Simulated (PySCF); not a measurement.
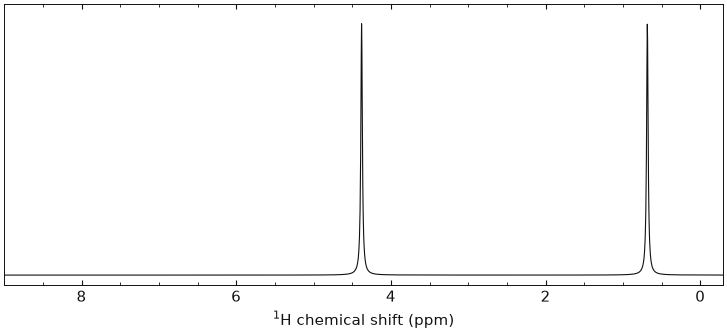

GIAO shifts, PBE0/pcSseg-1 (IEF-PCM chloroform) in PySCF 2.14.0, at a PBE0-D3(BJ)/def2-SVP geometry (no frequency check), against TMS for ¹H computed at the same level. fully decoupled, line heights follow the number of nuclei, widths are arbitrary (no quadrupolar broadening); values of one conformer, averaged over methyl-type rotors and exact or near symmetry.

Which molecule was computed?
A. Si₂H₅O⁻, SMILES [SiH2-]O[SiH3]
B. C₄H₆N₂, SMILES Cn1ccnc1
C. BPH₆, SMILES [BH3-][PH3+]
D. C₅H₃F₃, SMILES FC(F)(F)C=C1C=C1

Answer. Option C. Its ¹H signals: 4.38 (3 H), 0.68 (3 H) ppm.

Run times: 4 timed runs behind this (PBE0/pcSseg-1 NMR shielding) took 4.7 to 13 s of wall time each, on one thread of Intel Xeon 6975P-C or Intel Xeon Platinum 8488C (where recorded). Some shared hosts.
